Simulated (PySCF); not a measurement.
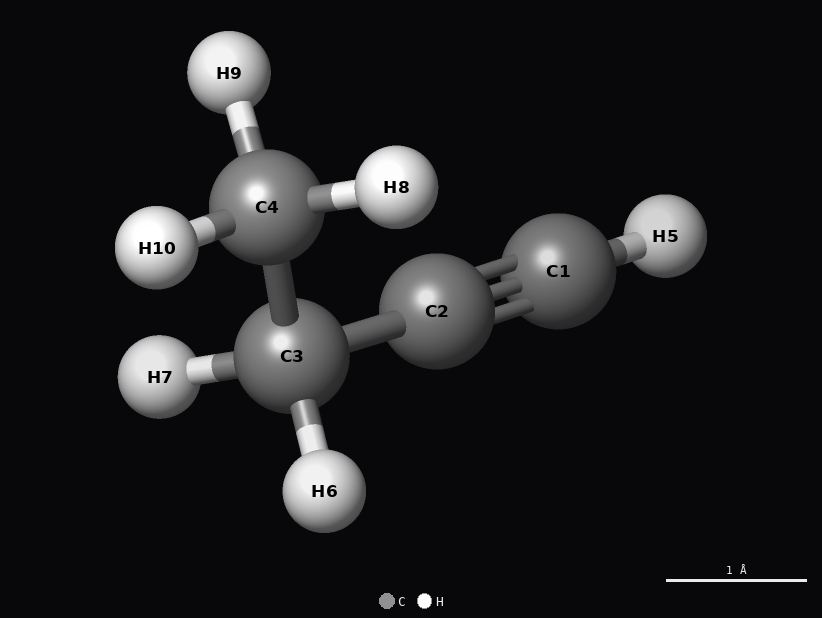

The view is orthographic, and the bar gives the scale. The geometry was computed by an optimisation with PBE0-D3(BJ)/def2-SVP. No frequency run is at hand to confirm it as a minimum.

Write Cartesian coordinates in Å in the frame of the picture: x to the right, y up, z towards the viewer, origin at the mean of the atomic positions.

```xyz
10
C4H6
C    1.51   0.03  -1.74
C    0.64  -0.26  -0.95
C   -0.41  -0.58   0.01
C   -0.59   0.49   1.09
H    2.28   0.29  -2.45
H   -0.17  -1.55   0.48
H   -1.36  -0.73  -0.53
H    0.34   0.64   1.66
H   -0.86   1.46   0.64
H   -1.38   0.20   1.79
```

The PBE0-D3(BJ)/def2-SVP geometry optimisation behind this (10 atoms in its input) needed 12 s (wall time) on one thread of Arm Neoverse V1, with a peak memory of 0.35 GiB. The host was shared with other jobs.
